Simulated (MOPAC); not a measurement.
# C2H5NOS (SMILES SC1NCO1): a chain of runs

We compute a structure relaxation (singlet C2H5NOS, MNDOD), then a structure relaxation (singlet C2H5NOS, MNDOD), then a calculation of the kind “saddle” (singlet C2H5NOS, MNDOD), then a transition-state search (singlet C2H5NOS, MNDOD), then the harmonic vibrations (singlet C2H5NOS, MNDOD), then the intrinsic reaction coordinate (singlet C2H5NOS, MNDOD) of C2H5NOS. 

Program for the calculation: MOPAC 23.2.5.

6 further runs of the same task are left out: 4 that didn't finish, 2 set aside as unsound or not needed.

## 1. The system as given

The species is C2H5NOS (10 atoms), meant as a singlet with charge 0. SMILES: `SC1NCO1`. The shape is that of a GFN2-xTB optimisation. This is one conformer, not always the lowest. The run starts from this shape.

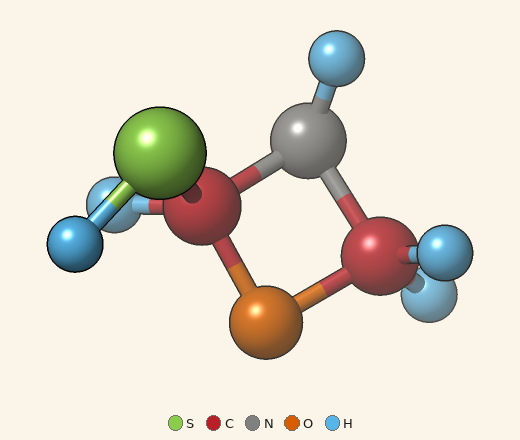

The structure, seen from a chosen angle (sulfur green, carbon red, nitrogen grey, oxygen orange, hydrogen blue).

## 2. A geometry optimisation at MNDOD (run 1)

run.mop

```
MNDOD CYCLES=200 GNORM=0.2 AUX(PRECISION=9) THREADS=1
optimise of C2H5NOS

S     -0.327730 1     0.818820 1     1.873270 1
C      0.219620 1     0.713380 1     0.090320 1
N      0.997700 1    -0.448510 1    -0.217020 1
C     -0.203250 1    -0.962960 1    -0.859830 1
O     -0.820120 1     0.315610 1    -0.758400 1
H     -1.125200 1     1.861030 1     1.687420 1
H      0.669900 1     1.676850 1    -0.163350 1
H      1.398100 1    -0.969920 1     0.551490 1
H     -0.049370 1    -1.272150 1    -1.897860 1
H     -0.759640 1    -1.732150 1    -0.306040 1
```

On the command line:

```
$ mopac run.mop
```

run.out:

```text
MOPAC v23.2.5
MNDOD CALCULATION RESULTS
[...]
 *  GNORM      - EXIT WHEN GRADIENT NORM DROPS BELOW 0.200
[...]
           Empirical Formula: C2 H5 N O S  =    10 atoms
      MOLECULAR POINT GROUP   :   C1
[...]
 CYCLE:     1 TIME:   0.004 TIME LEFT:  2.00D  GRAD.:   136.461 HEAT: -4.514747
[...]
 CYCLE:    52 TIME:   0.004 TIME LEFT:  2.00D  GRAD.:     0.195 HEAT: -13.23346
[...]
     SCF FIELD WAS ACHIEVED
[...]
          FINAL HEAT OF FORMATION =        -13.23347 KCAL/MOL =     -55.36882 KJ/MOL
          COSMO AREA              =        116.21 SQUARE ANGSTROMS
          COSMO VOLUME            =        103.66 CUBIC ANGSTROMS
          GRADIENT NORM           =          0.19514          =       0.06171 PER ATOM
          IONIZATION POTENTIAL    =          9.397676 EV
          HOMO LUMO ENERGIES (EV) =         -9.398  1.628
          NO. OF FILLED LEVELS    =         15
          MOLECULAR WEIGHT        =         91.1276         POINT GROUP:  C1
[...]
 DIPOLE           X         Y         Z       TOTAL
 POINT-CHG.     0.701    -0.709     0.234     1.024
 HYBRID        -0.411     0.412    -0.172     0.607
 SUM            0.289    -0.298     0.062     0.420
[...]
 * JOB ENDED NORMALLY *
[...]
```

It took 0.22 s on 1 thread of Arm Neoverse N1, shared host.

Steps, from the record of the run:

```tsv
step	energy from the first frame kept (eV)	largest force (eV/Å)
0	0.0000	3.9017
3	-0.2494	1.1047
6	-0.3107	0.5731
9	-0.3217	0.6174
12	-0.3343	0.3688
15	-0.3533	0.1974
18	-0.3694	0.0883
21	-0.3715	0.0453
24	-0.3721	0.0241
27	-0.3723	0.0164
30	-0.3725	0.0216
33	-0.3738	0.2206
36	-0.3750	0.1212
39	-0.3759	0.1320
42	-0.3768	0.1101
45	-0.3769	0.1999
48	-0.3779	0.0463
51	-0.3781	0.0046
```

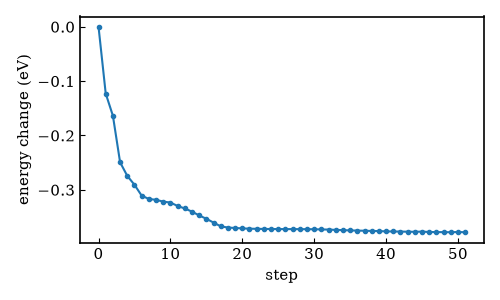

Energy along the run.

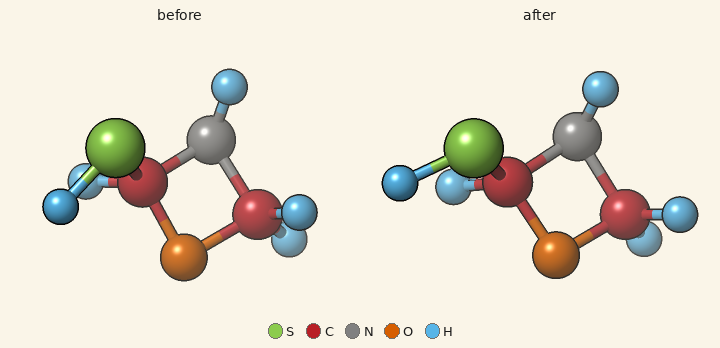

Before and after, at one scale.

After the run. Bond lengths: S1–C2 1.814 Å, C2–N3 1.498 Å, N3–C4 1.494 Å, C2–O5 1.429 Å, C4–O5 1.425 Å, S1–H6 1.334 Å, C2–H7 1.124 Å, N3–H8 1.006 Å, C4–H9 1.115 Å, C4–H10 1.116 Å. Some angles: S1–C2–N3 117.5°, S1–C2–O5 114.2°, N3–C2–O5 90.0°, C2–N3–C4 87.1°, N3–C4–O5 90.3°, C2–O5–C4 92.5°, S1–C2–H7 109.8°, N3–C2–H7 111.6°, O5–C2–H7 112.6°, C2–S1–H6 102.7°.

## 3. Base: a geometry optimisation at MNDOD (run 2)

run.mop: that of step 2 with these lines changed.

```diff
@@ -1,3 +1,3 @@
-MNDOD CYCLES=200 GNORM=0.2 AUX(PRECISION=9) THREADS=1
-optimise of C2H5NOS
+CYCLES=200 GNORM=0.2 MNDOD THREADS=1 AUX(PRECISION=6)
+job C2H5NOS
 
@@ -8,3 +8,3 @@
 O     -0.820120 1     0.315610 1    -0.758400 1
-H     -1.125200 1     1.861030 1     1.687420 1
+H     -0.188541 1     1.427963 1    -0.572294 1
 H      0.669900 1     1.676850 1    -0.163350 1
```

On the command line:

```
$ mopac run.mop
```

run.out:

```text
MOPAC v23.2.5
MNDOD CALCULATION RESULTS
[...]
 *  GNORM      - EXIT WHEN GRADIENT NORM DROPS BELOW 0.200
[...]
           Empirical Formula: C2 H5 N O S  =    10 atoms
      MOLECULAR POINT GROUP   :   C1
[...]
 CYCLE:     1 TIME:   0.004 TIME LEFT:  2.00D  GRAD.:   475.565 HEAT:  205.7375
[...]
 CYCLE:    99 TIME:   0.004 TIME LEFT:  2.00D  GRAD.:     0.179 HEAT: -19.69176
[...]
     SCF FIELD WAS ACHIEVED
[...]
          FINAL HEAT OF FORMATION =        -19.69176 KCAL/MOL =     -82.39032 KJ/MOL
          COSMO AREA              =        124.82 SQUARE ANGSTROMS
          COSMO VOLUME            =        109.94 CUBIC ANGSTROMS
          GRADIENT NORM           =          0.17875          =       0.05653 PER ATOM
          IONIZATION POTENTIAL    =          8.530462 EV
          HOMO LUMO ENERGIES (EV) =         -8.530 -0.058
          NO. OF FILLED LEVELS    =         15
          MOLECULAR WEIGHT        =         91.1276         POINT GROUP:  C1
[...]
 DIPOLE           X         Y         Z       TOTAL
 POINT-CHG.    -0.698    -1.967    -2.709     3.420
 HYBRID         0.620    -0.462    -0.754     1.080
 SUM           -0.078    -2.429    -3.463     4.231
[...]
 * JOB ENDED NORMALLY *
[...]
```

Run time: 0.41 s. Hardware: 1 thread of Arm Neoverse N1, shared host.

The path in brief:

```tsv
step	energy from the first frame kept (eV)	largest force (eV/Å)
0	0.0000	14.2456
4	-3.7221	6.8949
8	-7.5311	5.3040
12	-8.8957	2.5595
16	-9.2857	1.0079
20	-9.3660	0.3011
24	-9.3889	0.2066
28	-9.4764	0.6802
32	-9.5378	0.6896
36	-9.6126	0.4574
40	-9.6717	0.1372
44	-9.6954	0.8632
48	-9.7085	0.2289
52	-9.7212	0.1414
56	-9.7302	0.2306
60	-9.7527	0.3777
64	-9.7655	0.2691
68	-9.7688	0.0907
72	-9.7711	0.0881
76	-9.7730	0.0594
80	-9.7744	0.0579
84	-9.7750	0.0958
88	-9.7751	0.1290
92	-9.7755	0.0166
96	-9.7755	0.0048
98	-9.7755	0.0052
```

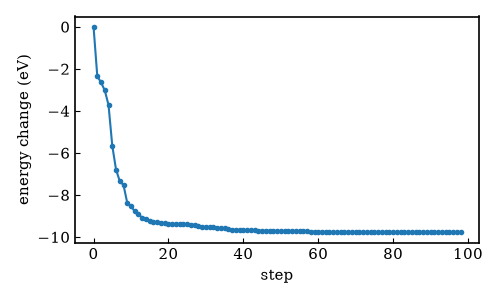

Energy along the run.

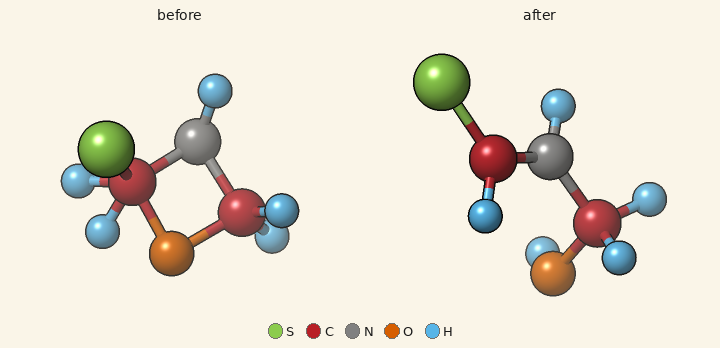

Before and after, at one scale.

After the run. Bond lengths: S1–C2 1.636 Å, C2–N3 1.386 Å, N3–C4 1.471 Å, C4–O5 1.390 Å, O5–H6 0.947 Å, C2–H7 1.105 Å, N3–H8 1.004 Å, C4–H9 1.126 Å, C4–H10 1.123 Å. Some angles: S1–C2–N3 123.1°, C2–N3–C4 126.0°, N3–C4–O5 110.9°, S1–C2–H7 121.5°, N3–C2–H7 115.4°, C2–N3–H8 118.0°, C4–N3–H8 115.9°, N3–C4–H9 107.8°, N3–C4–H10 110.2°, O5–C4–H9 112.4°.

## 4. A calculation of the kind “saddle” at MNDOD (run 3)

calc.mop

```
XYZ SINGLET SADDLE BAR=0.03 MNDOD THREADS=1 AUX(PRECISION=6)
job C2H5NOS

S     -0.345483     0.924169     1.889304
C      0.141354     0.699822     0.156562
N      1.000744    -0.482077    -0.173705
C     -0.141537    -0.987535    -0.993477
O     -0.894389     0.180414    -0.679636
H     -0.747441     2.196347     1.918089
H      0.579760     1.654518    -0.241802
H      1.265706    -1.072523     0.596581
H      0.110313    -1.081144    -2.075717
H     -0.632720    -1.932276    -0.658521

S      0.657561     1.052913     2.353060
C     -0.208478     0.522151     1.070577
N      0.317549    -0.308738     0.094283
C     -0.393056    -0.799988    -1.096487
O     -0.532807     0.208617    -2.042034
H      0.272955     0.413474    -2.495984
H     -1.269421     0.799015     0.935323
H      1.284729    -0.567213     0.166251
H      0.174071    -1.686901    -1.494965
H     -1.425007    -1.145269    -0.817836
```

On the command line:

```
$ mopac calc.mop
```

calc.out:

```text
MOPAC v23.2.5
MNDOD CALCULATION RESULTS
[...]
           Empirical Formula: C2 H5 N O S  =    10 atoms
      MOLECULAR POINT GROUP   :   C1
[...]
 GRADIENT NORM       0.177083
[...]
 GRADIENT NORM      15.147218
[...]
 GRADIENT NORM      30.632782
[...]
     SCF FIELD WAS ACHIEVED
[...]
          FINAL HEAT OF FORMATION =         62.28770 KCAL/MOL =     260.61175 KJ/MOL
          COSMO AREA              =        114.54 SQUARE ANGSTROMS
          COSMO VOLUME            =        103.04 CUBIC ANGSTROMS
          GRADIENT NORM           =          7.20324          =       2.27787 PER ATOM
          IONIZATION POTENTIAL    =          8.765752 EV
          HOMO LUMO ENERGIES (EV) =         -8.766  0.806
          NO. OF FILLED LEVELS    =         15
          MOLECULAR WEIGHT        =         91.1276         POINT GROUP:  C1
[...]
              NET ATOMIC CHARGES AND DIPOLE CONTRIBUTIONS
  ATOM NO.   TYPE          CHARGE      No. of ELECS.   s-Pop       p-Pop       d-Pop
    1          S          -0.435028        6.4350     1.86490     4.50447     0.06566
    2          C           0.201714        3.7983     1.27790     2.52038
    3          N          -0.331594        5.3316     1.66662     3.66498
    4          C           0.216408        3.7836     1.24714     2.53646
    5          O          -0.252472        6.2525     1.84363     4.40884
    6          H           0.254744        0.7453     0.74526
    7          H           0.101283        0.8987     0.89872
    8          H           0.147415        0.8526     0.85259
    9          H           0.059447        0.9406     0.94055
   10          H           0.038085        0.9619     0.96192
 DIPOLE           X         Y         Z       TOTAL
 POINT-CHG.    -0.060    -2.612    -2.708     3.763
[...]
 * JOB ENDED NORMALLY *
[...]
```

Wall time 2.8 s (1 thread of Arm Neoverse N1, shared host).

## 5. Base: a transition-state search at MNDOD (run 4)

job.mop

```
MNDOD GNORM=0.1 CYCLES=150 TS SINGLET AUX(PRECISION=9) THREADS=1
job C2H5NOS

S     -0.493977 1     1.582040 1     1.079314 1
C      0.593185 1     0.674229 1    -0.002754 1
N      0.756476 1    -0.809603 1     0.101428 1
C     -0.286310 1    -0.991409 1    -0.945928 1
O     -0.431209 1     0.439153 1    -1.064705 1
H     -1.313952 1     1.047245 1    -0.389827 1
H      1.521358 1     1.187574 1    -0.340412 1
H      0.525458 1    -1.210988 1     0.995675 1
H      0.114883 1    -1.438574 1    -1.884093 1
H     -1.228544 1    -1.516693 1    -0.663072 1
```

On the command line:

```
$ mopac job.mop
```

job.out:

```text
MOPAC v23.2.5
MNDOD CALCULATION RESULTS
[...]
 *  GNORM      - EXIT WHEN GRADIENT NORM DROPS BELOW 0.100
[...]
           Empirical Formula: C2 H5 N O S  =    10 atoms
      MOLECULAR POINT GROUP   :   C1
[...]
 CYCLE:     1 TIME:   0.098 TIME LEFT:  2.00D  GRAD.:    28.829 HEAT:  62.37399
[...]
 CYCLE:     5 TIME:   0.004 TIME LEFT:  2.00D  GRAD.:     0.018 HEAT:  62.88111
[...]
     SCF FIELD WAS ACHIEVED
[...]
          FINAL HEAT OF FORMATION =         62.88111 KCAL/MOL =     263.09456 KJ/MOL
          COSMO AREA              =        114.48 SQUARE ANGSTROMS
          COSMO VOLUME            =        103.01 CUBIC ANGSTROMS
          GRADIENT NORM           =          0.01785          =       0.00564 PER ATOM
          IONIZATION POTENTIAL    =          8.645864 EV
          HOMO LUMO ENERGIES (EV) =         -8.646  0.796
          NO. OF FILLED LEVELS    =         15
          MOLECULAR WEIGHT        =         91.1276         POINT GROUP:  C1
[...]
 DIPOLE           X         Y         Z       TOTAL
 POINT-CHG.     0.003    -3.005    -3.290     4.456
 HYBRID        -0.567    -0.301     0.182     0.667
 SUM           -0.564    -3.306    -3.108     4.573
[...]
 * JOB ENDED NORMALLY *
[...]
```

It took 0.14 s on 1 thread of Arm Neoverse N1, shared host.

Step by step:

```tsv
step	energy from the first frame kept (eV)	largest force (eV/Å)
0	0.0000	0.9706
1	0.0221	0.0864
2	0.0221	0.0285
3	0.0220	0.0038
4	0.0220	0.0006
```

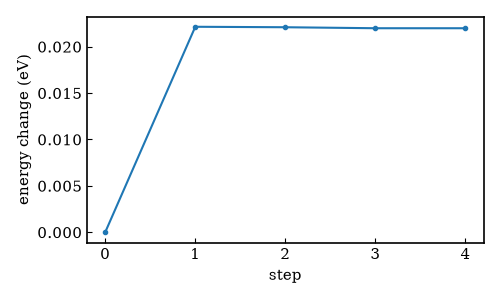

Energy along the run.

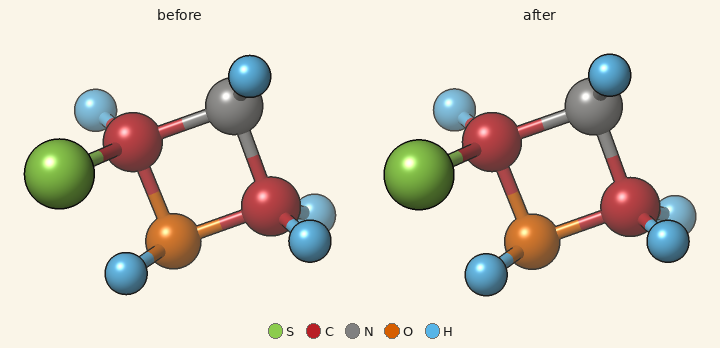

Before and after, at one scale.

After the run. Bond lengths: S1–C2 1.783 Å, C2–N3 1.498 Å, N3–C4 1.488 Å, C2–O5 1.500 Å, C4–O5 1.451 Å, C2–H7 1.112 Å, N3–H8 1.007 Å, C4–H9 1.115 Å, C4–H10 1.114 Å. Some angles: S1–C2–N3 122.6°, S1–C2–O5 94.8°, N3–C2–O5 88.1°, C2–N3–C4 90.1°, N3–C4–O5 90.3°, C2–O5–C4 91.4°, S1–C2–H7 117.3°, N3–C2–H7 112.5°, O5–C2–H7 115.6°, C2–N3–H8 115.6°. A long bond or contact: S1–H6 1.799 Å.

## 6. Base: vibrational wavenumbers at MNDOD (run 5)

calc.mop

```
MNDOD FORCE AUX(PRECISION=6) T=10M THREADS=1
C2H5NOS

S     -0.502643 1     1.578887 1     1.079568 1
C      0.596210 1     0.674686 1     0.005613 1
N      0.765016 1    -0.810933 1     0.090774 1
C     -0.293586 1    -0.992215 1    -0.938693 1
O     -0.431700 1     0.446493 1    -1.062151 1
H     -1.283738 1     1.048403 1    -0.451381 1
H      1.524854 1     1.190169 1    -0.324697 1
H      0.557969 1    -1.221635 1     0.986460 1
H      0.091579 1    -1.451426 1    -1.878759 1
H     -1.237787 1    -1.502244 1    -0.639105 1
```

On the command line:

```
$ mopac calc.mop
```

calc.out:

```text
MOPAC v23.2.5
MNDOD CALCULATION RESULTS
[...]
           Empirical Formula: C2 H5 N O S  =    10 atoms
      MOLECULAR POINT GROUP   :   C1
[...]
 DIPOLE           X         Y         Z       TOTAL
 POINT-CHG.     3.508     1.075     2.529     4.456
 HYBRID        -0.306     0.487     0.338     0.667
 SUM            3.202     1.562     2.867     4.573
          GRADIENT NORM =   0.10186
[...]
         ENERGY IS NOT MEANINGFULL. ZERO POINT ENERGY PRINTED
[...]
 FREQUENCY         -2047.30         O  5 -- H  6         -52.1% (-96.7%)     76.9%
[...]
 FREQUENCY           230.08         C  4 -- O  5         +19.0% (302.3%)      0.1%
[...]
 FREQUENCY          3242.38         C  4 -- H 10         +49.8% ( 73.1%)     97.8%
[...]
 FREQUENCY          3276.37         C  2 -- H  7         +96.4% ( 99.9%)    100.0%
[...]
 FREQUENCY          3289.89         C  4 -- H  9         +50.5% ( 70.7%)     96.5%
[...]
 FREQUENCY          3550.87         N  3 -- H  8         +97.8% (100.0%)     99.9%
[...]
           FORCE CONSTANT IN CARTESIAN COORDINATES (Millidynes/A)
    ATOM   CHEMICAL       X               Y               Z
   NUMBER   SYMBOL  FORCE CONSTANT  FORCE CONSTANT  FORCE CONSTANT
      1       S        5.672549        0.512311        0.753708
      2       C        8.203457        8.734947        7.137235
      3       N        5.143351       10.652906        9.024734
      4       C        9.459267        9.479943        9.930344
      5       O        3.754584        6.852669        6.618237
      6       H       -1.286271        0.584934        1.187400
      7       H        1.870828        3.700162        2.016847
      8       H        1.773427        4.957003        1.852238
      9       H        5.235818        0.912357        1.473375
     10       H        1.834157        3.629760        2.153715
[...]
 * JOB ENDED NORMALLY *
[...]
```

It took 0.29 s on 1 thread of Arm Neoverse N1, shared host.

## 7. Base: a reaction path at MNDOD (path step 0.2 angstrom) (run 6)

run.mop

```
MNDOD CYCLES=60 IRC=1* X-PRIORITY=0.2 AUX(PRECISION=9) THREADS=1
C2H5NOS irc

S     -0.502643 1     1.578887 1     1.079568 1
C      0.596210 1     0.674686 1     0.005613 1
N      0.765016 1    -0.810933 1     0.090774 1
C     -0.293586 1    -0.992215 1    -0.938693 1
O     -0.431700 1     0.446493 1    -1.062151 1
H     -1.283738 1     1.048403 1    -0.451381 1
H      1.524854 1     1.190169 1    -0.324697 1
H      0.557969 1    -1.221635 1     0.986460 1
H      0.091579 1    -1.451426 1    -1.878759 1
H     -1.237787 1    -1.502244 1    -0.639105 1
```

On the command line:

```
$ mopac run.mop
```

run.out:

```text
MOPAC v23.2.5
MNDOD CALCULATION RESULTS
[...]
          CARTESIAN COORDINATES
    NO.       ATOM           X           Y           Z
     1         S         -0.5026      1.5789      1.0796
     2         C          0.5962      0.6747      0.0056
     3         N          0.7650     -0.8109      0.0908
     4         C         -0.2936     -0.9922     -0.9387
     5         O         -0.4317      0.4465     -1.0622
     6         H         -1.2837      1.0484     -0.4514
     7         H          1.5249      1.1902     -0.3247
     8         H          0.5580     -1.2216      0.9865
     9         H          0.0916     -1.4514     -1.8788
    10         H         -1.2378     -1.5022     -0.6391
           Empirical Formula: C2 H5 N O S  =    10 atoms
      MOLECULAR POINT GROUP   :   C1
[...]
 DIPOLE           X         Y         Z       TOTAL
 POINT-CHG.     3.508     1.075     2.529     4.456
 HYBRID        -0.306     0.487     0.338     0.667
 SUM            3.201     1.562     2.867     4.572
          GRADIENT NORM =   0.13921
[...]
     POINT   POTENTIAL  +  ENERGY LOST   =   TOTAL      ERROR    REF%   MOVEMENT
       1      62.88111      0.00000         62.88111   0.00000     1   %  0.0000
[...]
     POINT   POTENTIAL  +  ENERGY LOST   =   TOTAL      ERROR    REF%   MOVEMENT
       1      62.88110      0.00000         62.88110   0.00000     1   %  0.0000
[...]
 * JOB ENDED NORMALLY *
[...]
```

Run time: 9.9 s. Hardware: 1 thread of Arm Neoverse N1, shared host.

The path in brief:

```tsv
step	energy from the first frame kept (eV)
0	0.0000
4	0.0482
8	0.1041
12	0.1678
16	0.2353
20	0.3100
24	0.3802
28	0.4478
32	0.5091
36	0.5990
40	0.7908
44	1.1730
48	1.8023
52	2.3810
56	2.8657
60	3.2411
64	0.9476
68	0.3934
72	0.2333
76	0.2000
80	0.1851
```

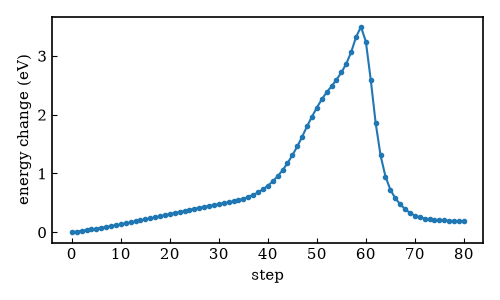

Energy along the run.

## 8. What came out

```
                                quantity                   value
             run 1, MNDOD: dipole moment                  0.42 D
               run 1, MNDOD: HOMO energy                -9.40 eV
               run 1, MNDOD: LUMO energy                 1.63 eV
             run 1, MNDOD: HOMO–LUMO gap                11.03 eV
         run 1, MNDOD: heat of formation          -13.2 kcal/mol
              base, run 2: dipole moment                  4.23 D
                base, run 2: HOMO energy                -8.53 eV
                base, run 2: LUMO energy                -0.06 eV
              base, run 2: HOMO–LUMO gap                 8.47 eV
          base, run 2: heat of formation          -19.7 kcal/mol
             run 3, MNDOD: dipole moment                  4.00 D
               run 3, MNDOD: HOMO energy                -8.77 eV
               run 3, MNDOD: LUMO energy                 0.81 eV
             run 3, MNDOD: HOMO–LUMO gap                 9.57 eV
         run 3, MNDOD: heat of formation           62.3 kcal/mol
  run 3, MNDOD: largest force on an atom              0.168 eV/Å
              base, run 4: dipole moment                  4.57 D
                base, run 4: HOMO energy                -8.65 eV
                base, run 4: LUMO energy                 0.80 eV
              base, run 4: HOMO–LUMO gap                 9.44 eV
          base, run 4: heat of formation           62.9 kcal/mol
          base, run 5: heat of formation           62.9 kcal/mol
 base, run 5: lowest harmonic wavenumber  2047i cm⁻¹ (imaginary)
base, run 5: highest harmonic wavenumber               3551 cm⁻¹
          base, run 6: heat of formation           62.9 kcal/mol
```

In words: The optimisation (run 1, MNDOD) took 51 steps and changed the energy by -0.378 eV. The optimisation (base, run 2) took 98 steps and changed the energy by -9.776 eV. Bonds broke or formed on the way. 1 mode is imaginary (lowest 2047i cm⁻¹): a first-order saddle point.
